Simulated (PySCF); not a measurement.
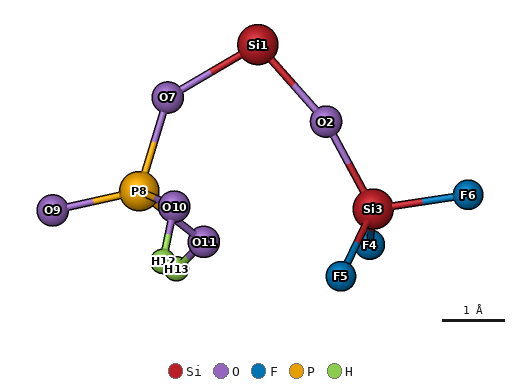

*The structure (ball-and-stick view, seen on its broad side; atoms are numbered from 1 in the order of the input).*

Bond lengths as drawn: F–Si 1.59 to 1.60 Å, H–O 0.97 Å, O–P 1.47 to 1.62 Å and O–Si 1.62 to 1.70 Å.

# Si$_{2}$PH$_{2}$O$_{5}$F$_{3}$: excited-state calculation

Si$_{2}$PH$_{2}$O$_{5}$F$_{3}$, SMILES O=P(O)(O)O[Si]O[Si](F)(F)F, computed with TDDFT CAM-B3LYP/def2-SVPD, vertical, gas phase, core orbitals frozen in the response (PySCF 2.14.0).

The geometry comes from this level: PBE0-D3(BJ)/def2-SVP.

The input:
```
{"job": {"kind": "uv", "xc": "CAM-B3LYP", "basis": "def2-SVPD", "nstates": 6, "ntriplets": 2, "ip": true}, "charge": 0, "multiplicity": 1}
Si     0.016668     2.054887     1.259513
O      0.431026     1.564096    -0.283471
Si     0.584768     0.791650    -1.698563
F     -0.812430     0.627142    -2.447504
F      1.307086    -0.622813    -1.564671
F      1.510446     1.676754    -2.651394
O     -0.581020     0.607451     1.914595
P     -0.627352    -0.935342     1.490772
O     -1.450474    -1.832556     2.312361
O      0.949843    -1.206542     1.388629
O     -1.077321    -0.884590    -0.066070
H      1.159767    -2.117482     1.145298
H     -1.939749    -1.298961    -0.199764
```

The first line tells a small driver script what to run in PySCF; the rest is the geometry in Å.

Hardware: 1 CPU thread, shared host.

Launch command:
```bash
OMP_NUM_THREADS=1 python <driver script> task.json out
```

Output:
```
coarse grid: 14800 points
cycle   1  E = -1596.0280597491  dE =  1.982e+00  |g| = 1.560e+00  |ddm| = 7.820e+00
cycle   2  E = -1595.7750334983  dE =  2.530e-01  |g| = 1.997e+00  |ddm| = 7.622e+00
cycle   3  E = -1596.4681527252  dE = -6.931e-01  |g| = 2.168e-01  |ddm| = 3.319e+00
cycle   4  E = -1596.4756881796  dE = -7.535e-03  |g| = 8.129e-02  |ddm| = 3.933e-01
cycle   5  E = -1596.4768669804  dE = -1.179e-03  |g| = 1.118e-02  |ddm| = 1.287e-01
cycle   6  E = -1596.4768862202  dE = -1.924e-05  |g| = 6.870e-03  |ddm| = 4.877e-02
cycle   7  E = -1596.4768947376  dE = -8.517e-06  |g| = 9.782e-04  |ddm| = 1.102e-02
final grid: 137376 points
cycle   8  E = -1596.7044016760  dE = -2.540e-05  |g| = 2.783e-03  |ddm| = 5.796e-02
cycle   9  E = -1596.7044007956  dE =  8.804e-07  |g| = 3.703e-03  |ddm| = 9.942e-03
cycle  10  E = -1596.7044031551  dE = -2.359e-06  |g| = 3.285e-04  |ddm| = 4.348e-03
cycle  11  E = -1596.7044031662  dE = -1.108e-08  |g| = 2.544e-04  |ddm| = 8.390e-04
cycle  12  E = -1596.7044031777  dE = -1.151e-08  |g| = 3.815e-05  |ddm| = 2.948e-04
cycle  13  E = -1596.7044031780  dE = -2.856e-10  |g| = 1.527e-05  |ddm| = 9.773e-05
```

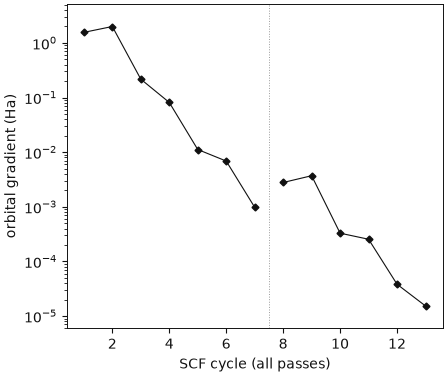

*Convergence of the self-consistent field: orbital gradient against the SCF cycle. The dotted line marks the change from a coarse to the final integration grid.*

The first 7 cycles use a coarse grid, the final grid takes over at cycle 8, and the field converges after 13 cycles in all.

```
converged SCF energy = -1596.7044031780

Static polarisability (au): isotropic 83.647, principal 74.557 84.810 91.575

Singlet excitations
state   eV       nm        f      main configurations
  1   5.3476    231.9   0.11340   H->L 0.98
  2   6.8669    180.6   0.00680   H-2->L 0.49, H-4->L 0.25, H-3->L 0.16
  3   7.0855    175.0   0.00625   H-1->L 0.95
  4   7.3422    168.9   0.00033   H-2->L 0.44, H-4->L 0.32, H-3->L 0.10
  5   7.4945    165.4   0.13271   H->L+2 0.63
  6   7.6318    162.5   0.12632   H->L+1 0.69, H-3->L 0.08

Triplet excitations (Tamm-Dancoff, eV): 3.0801 5.8521
Vertical ionisation energy (delta-SCF) = 10.7215 eV
Vertical electron affinity (delta-SCF) = 0.6188 eV
```

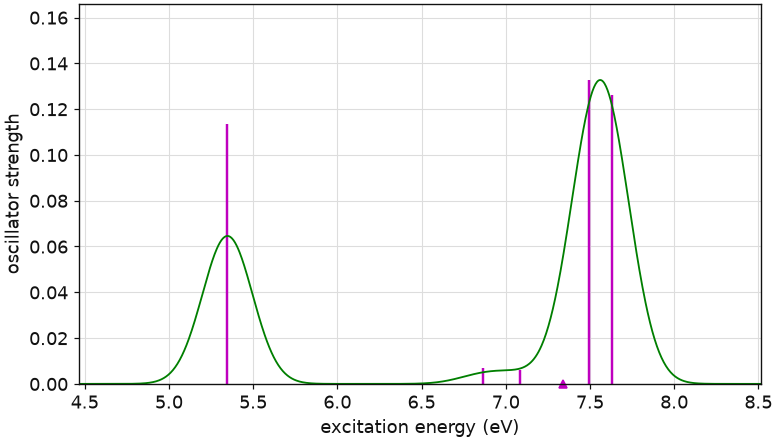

*Computed excitations as sticks (degenerate states added up, dark ones marked on the axis), with a Gaussian envelope of 0.35 eV full width at half maximum, scaled to the tallest.*

Of the 6 states the lowest lies at 5.35 eV (f = 0.113); the strongest line is at 7.49 eV, or 165 nm (f = 0.133).

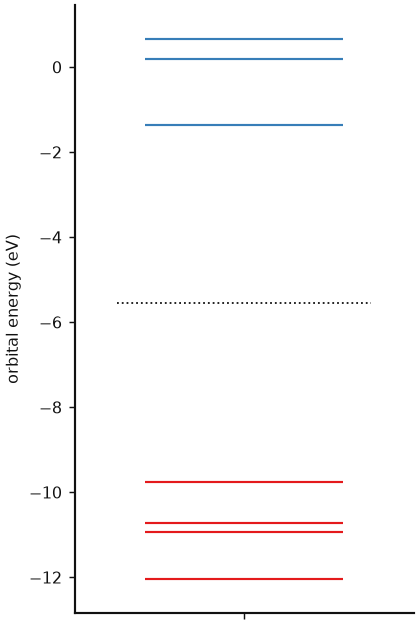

*Orbital energies near the frontier; the dotted line parts filled from empty levels, and levels within 0.02 eV of each other stand side by side.*

Highest filled −9.76 eV, lowest empty −1.35 eV, 8.41 eV apart.

Key numbers:

- outcome: converged
- total energy: −1596.704403 hartree
- HOMO: −9.76 eV
- LUMO: −1.35 eV
- dipole moment: 0.81 D
- mean polarisability: 83.65 a.u.
- vertical ionisation energy: 10.72 eV
- vertical electron affinity: 0.62 eV
- lowest singlet excitation: 5.35 eV
- wall time: 8.4 min
- peak memory: 1.8 GiB

Hardware used: one thread of Arm Neoverse V2. The machine was shared with other jobs.
